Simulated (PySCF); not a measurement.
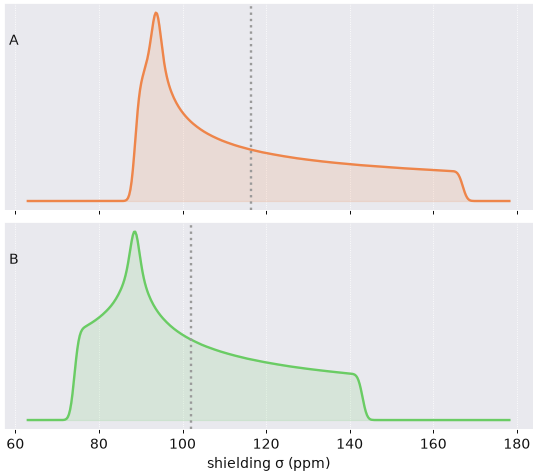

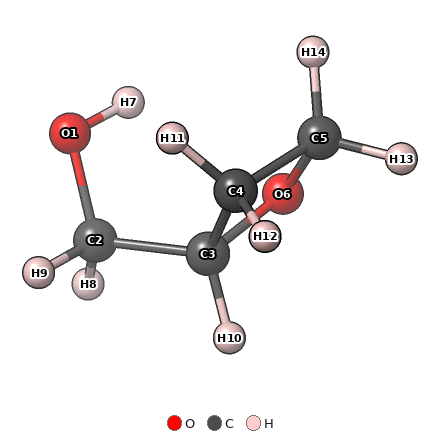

Static powder patterns (¹³C) from GIAO shielding tensors of C₄H₈O₂, SMILES OC[C@@H]1CCO1, PBE0/pcSseg-1, PySCF, at a GFN2-xTB geometry (no frequency check); absolute shielding, one fixed geometry of the isolated molecule without any motion, no dipolar terms. The dotted line is the isotropic value; skew is 3(σiso − σ22)/span.

### The panels belong to C3 and C5. Which is which?

panel A: C5, σ11, σ22, σ33 = 89, 94, 167 ppm, isotropic 116, span 78 ppm, skew 0.87; panel B: C3, σ11, σ22, σ33 = 74, 89, 143 ppm, isotropic 102, span 69 ppm, skew 0.58.

Known limits of this run: the tight-binding geometry is rougher than a DFT one and adds to the error; one conformer of a flexible molecule.

Time and hardware: the PBE0/pcSseg-1 NMR shielding run behind this (14 atoms in its input) took 9.4 s of wall time on one thread of AMD EPYC 9R14, with a peak memory of 0.8 GiB. The host was shared with other jobs.
